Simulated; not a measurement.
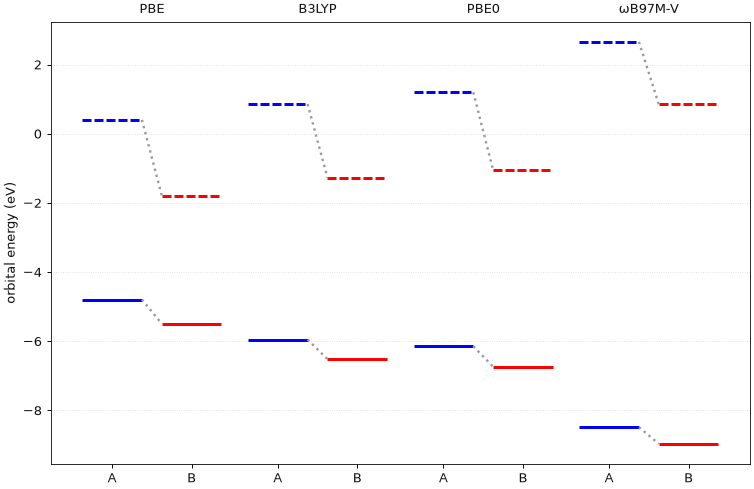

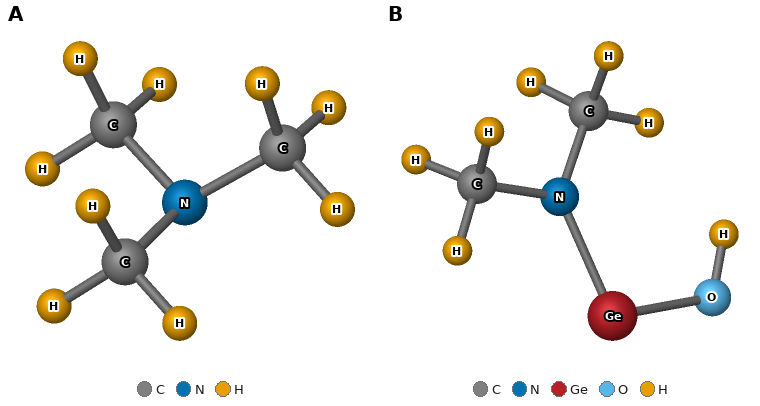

One change: A, C₃H₉N (SMILES CN(C)C), becomes B, C₂H₇GeNO (SMILES C[N](C)[Ge][OH]). CH₃ on N is replaced by GeHO (bound through Ge). HOMO (solid) and LUMO (dashed) computed in def2-TZVPP at PBE0-D4/def2-TZVP geometries, both minima by their frequencies, gas phase. Empty levels above zero depend strongly on the basis.

> What does the change do to HOMO and LUMO?

PBE: the HOMO falls by 0.70 eV, the LUMO falls by 2.19 eV, and the separation goes from 5.20 to 3.70 eV. B3LYP: the HOMO falls by 0.57 eV, the LUMO falls by 2.13 eV, and the separation goes from 6.81 to 5.25 eV. PBE0: the HOMO falls by 0.59 eV, the LUMO falls by 2.25 eV, and the separation goes from 7.35 to 5.68 eV. ωB97M-V: the HOMO falls by 0.49 eV, the LUMO falls by 1.81 eV, and the separation goes from 11.14 to 9.82 eV.

> Do the functionals agree on the effect?

They agree on the direction for both levels; the HOMO shift lies between −0.70 and −0.49 eV and the LUMO shift between −2.25 and −1.81 eV, while the separations themselves differ by up to 6.1 eV between functionals.

Note: one conformer of each flexible molecule.
